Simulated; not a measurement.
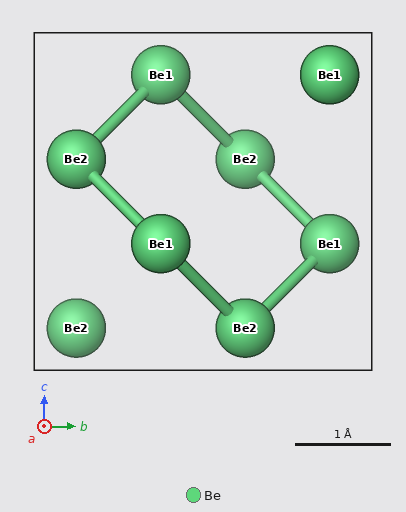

*The structure as given in the input (ball-and-stick view of the cell 4 times as large as that of the calculation, set on its symmetry axes, along the a axis; atoms are numbered from 1 in the order of the input). An atom can appear more than once, as a periodic image.*

Near neighbours in the periodic cell (some may lie outside the picture): Be has 4 Be at 1.54 Å.

**Run report: Be, single-point calculation**

Be (2 atoms in the cell), computed with DFT, LDA, all-electron PAW with datasets made for the crystal, scalar-relativistic, no spin polarisation.

Its volume is 0.40 times that of the source entry. It belongs to a series of runs on one base structure; here: volume scaled by 0.4, crystal datasets. Figures and captions count atoms from 1; the log counts them from 0 in places.

Input
```yaml
crystal:
  lattice:
    - [0.0, 1.7773385516, 1.7773385516]
    - [1.7773385516, 0.0, 1.7773385516]
    - [1.7773385516, 1.7773385516, 0.0]
  atoms:
    - { symbol: Be, position: [-0.125, -0.125, -0.125] }
    - { symbol: Be, position: [0.125, 0.125, 0.125] }
kpoints:
  mp_grid: { grid: [15, 15, 15] }
scf:
  occupations: { method: fermi_dirac, width: 0.08 }
hamiltonian:
  xc: lda
  pseudopotentials: { kind: all_electron, datasets: crystal }
output:
  forces: true
  stress: true
  eigenvalues: true
```

Machine: 1 thread of Arm Neoverse V2, 112 GiB of memory available, shared host.

Command:
```bash
dft run input.yaml --threads 1 --pin off --max-ram 2048MiB --backend cpu --events-out ev --progress --plain --runs-dir out
```

Output
```
hamiltonian.pseudopotentials.datasets: crystal makes datasets for this crystal and solves the spheres of its atoms anew in each pass: cutoff 440.0 eV, the density's 2200.0 eV; recipe 0c2aba521294.33, for an error of 0.50 meV an atom under PBE, 1.0 meV for the cell; an energy difference from a run of another recipe may be off by several times the error for the cell, under r2SCAN by more, where some 0.1 meV an atom stays at smaller errors; Be in spheres of 0.767 Å, 2 of its electrons in bands, 2 on its site; only band paths and densities of states list, in semicore columns, the levels of the semicore shells that are solved separately: 1s of Be
Engine: dft, aarch64-unknown-linux-gnu
Pseudopotentials: kind: all_electron
Pseudopotential: Be, paw, valence charge 4, recommended cutoff 440 eV (normal), crystal/all_electron/lda/scalar/gaussian/Be, Koelling and Harmon's equation, gaussian nucleus
Functional definition: SPW92
  exchange = slater_x
  correlation = pw_c
Crystal: 2 atoms, lattice volume = 11.229 Å³
Basis set: ecut = 440 eV, 259 PW (Γ)
Bands: 6, of which v1, the nominal top of the filled ones, is band 2 counted from 1 (1 counted from 0)
Symmetry: 48 space group operations
Space group: Fd-3m (ITA 227), of the structure as read, at distance tolerance 2.2e-5 Å
k-points: 120 of 3375
Non-local potential: Be, projectors of the file, l = 0: 1, l = 1: 1
PAW form: soft (Blöchl's): semilocal exchange-correlation on the pseudo side does not see the compensation charge
PAW one-centre angular grid: Be, 110 points (default); XC on its mesh's 1905 points in the sphere
Initial density: superposition of atomic densities (neutral atoms: chi_scale 0, normalization atom)
Initial wavefunctions: pseudopotential atomic-orbital guess
Functional: x = slater, c = lda
iter 1 solved again at ethr=4.78e-3 eV; its pass at ethr=1.00e-1 eV (dr2=1.91e-1 eV) is discarded
SCF iter   1: F=—  HF=-786.185687 eV  |F-HF|=—  |Δ(HF+E_count)|=         —  Δρ=4.37e-2  dr2=1.87e-1  ethr=4.78e-3  ⟨swp⟩=2.5  Hψ=5257  notcnv=0
preconditioner: auto → none  [metal: Δε(μ)=0.054 eV  Ē_g=13.772 eV  σ=0.080 eV  W_gap=0.17  n_scr=0 (ndim 8)  ℏωp=22.2 eV  f_vac=0.000  D(μ)=0.64/eV (n_scr^D=8)]
SCF iter   2: F=—  HF=-786.115026 eV  |F-HF|=—  |Δ(HF+E_count)|=   7.07e-2  Δρ=1.86e-2  dr2=3.28e-2  ethr=4.67e-3  ⟨swp⟩=2.0  Hψ=1440  notcnv=0
iter 3 solved again at ethr=1.64e-6 eV; its pass at ethr=8.21e-4 eV (dr2=6.56e-5 eV) is discarded
SCF iter   3: F=—  HF=-786.097827 eV  |F-HF|=—  |Δ(HF+E_count)|=   1.72e-2  Δρ=1.01e-3  dr2=8.33e-5  ethr=1.64e-6  ⟨swp⟩=3.7  Hψ=3797  notcnv=0  defer=1
SCF iter   4: F=—  HF=-786.097666 eV  |F-HF|=—  |Δ(HF+E_count)|=   1.61e-4  Δρ=2.74e-4  dr2=5.53e-6  ethr=1.64e-6  ⟨swp⟩=2.0  Hψ=990  notcnv=0
SCF iter   5: F=-786.097648 eV  HF=-786.097648 eV  |F-HF|=1.61e-8  |Δ(HF+E_count)|=   1.72e-5  Δρ=1.51e-5  dr2=2.13e-8  ethr=1.38e-7  ⟨swp⟩=2.5  Hψ=1054  notcnv=0
SCF 1 converged in 5 iterations: F = -786.097648 eV  dr2 = 2.13e-8
  Residual-converged pass: ⟨swp⟩=4.6  Hψ=1553  notcnv=0  max |occ|·‖R‖ = 5.2e-6 eV (tolerance 5.3e-6 eV)  dr2=3.00e-8  dr2_onsite=3.70e-8  max |Δocc| = 1.9e-8
  greatest PAW one-centre occupation: 0.131 electrons in one spin orbital (limit 2), on the Be atom at site 1 (counted from 0), in its partial waves of l = 0
SCF converged after 5 iterations
Free energy (F): -786.097648 eV
Harris-Foulkes:  -786.097648 eV  (|F-HF|=1.61e-8)
Internal energy: -786.083260 eV  (E = F + TS)
E sigma→0 (E₀):  -786.090454 eV
Entropy (-TS):   -0.014389 eV (-7.194 meV/atom)
Past the cutoff: the bands carry plane waves up to 1.75 times it, of which those up to 1.5 times it add -0.000169 eV an atom, each by itself; the spheres take 0.000069 eV an atom off the energy for waves past 1.75 times it
By the cutoff:   a pressure is off by up to 0.011 GPa (1.2 times the spheres' own share and the shells' term, over an atom's volume, and 0.004 GPa: a bound that held against runs at twice the plane waves)
Past the cutoffs: a stress includes 0.0143 GPa for waves and charges beyond them, in addition to the slope of what the spheres take
In the spheres:  the bands' charges fall short by 4.2e-7 e at most (sound up to 1e-3), those of shells solved beside the bands by 1.7e-8 e (sound up to 5e-4)
Fermi energy:    11.571498 eV
--- Per-component energies (eV) ---
  E_band       = 26.709086
  E_kinetic    = 55.493495
  E_local      = -206.241010  (includes V_loc(G=0)·N_el)
  E_nonlocal   = 10.847218
  E_hartree    = 85.856559
  E_xc         = -41.009809
  E_vxc        = -54.612127  (∫ρ·V_xc dr)
  E_paw        = -1441.264908  (= ΣΔE_a)
  E_vpaw       = -1049.867660  (= ΣTr[D̂ρ^β])
  E_ewald      = -349.142180
  E_smearing   = -0.014389  (= −TS)
  E_closure    = 1099.377375  (closes the sum)
  Σ components = -786.097648   (vs F -786.097648, Δ=-2.27e-13)
  The terms above E_closure are by the made datasets' own strengths, without shells solved beside the bands.
--- Forces (eV/Å), atoms counted from 1 ---
  atom   1  Be     0.00000000     0.00000000    -0.00000000
  atom   2  Be     0.00000000    -0.00000000     0.00000000
  max |Σ_I F_I| component: 3.70e-17 eV/Å
--- Stress (GPa, compression-positive) ---
      195.071334       0.000000      -0.000000
        0.000000     195.071334       0.000000
        0.000000      -0.000000     195.071334
  P = ⅓ Tr σ = 195.0713 GPa (1950.713 kbar)
  It holds what live shells' own plane waves past their cutoff add
--- Band table (eV; the first three rows and the last of 120) ---
  k-point 0: bands = ["-0.5214", "20.4520", "20.4520", "20.4520", "24.0858"]
  k-point 1: bands = ["-0.4271", "19.1320", "20.0426", "20.0426", "24.6051"]
  k-point 2: bands = ["-0.1461", "16.9111", "19.2392", "19.2392", "25.6341"]
  k-point 119: bands = ["7.0582", "8.2856", "10.5745", "11.2672", "26.4116"]
```

Summary

| quantity | value |
| --- | --- |
| outcome | converged |
| space group (tolerance 0.01 Å) | Fd-3m (227) |
| electrons in bands (core shells apart) | 4 |
| free energy | −786.0976 eV |
| Fermi energy | 11.571 eV |
| pressure | 195.07 GPa |
| largest force (length of the vector) | under 0.001 eV/Å |
| wall time | 2.7 s |
| peak memory | 0.29 GiB |

Remarks

The cell is under a pressure of 195 GPa at this level, so it is not at its equilibrium volume.
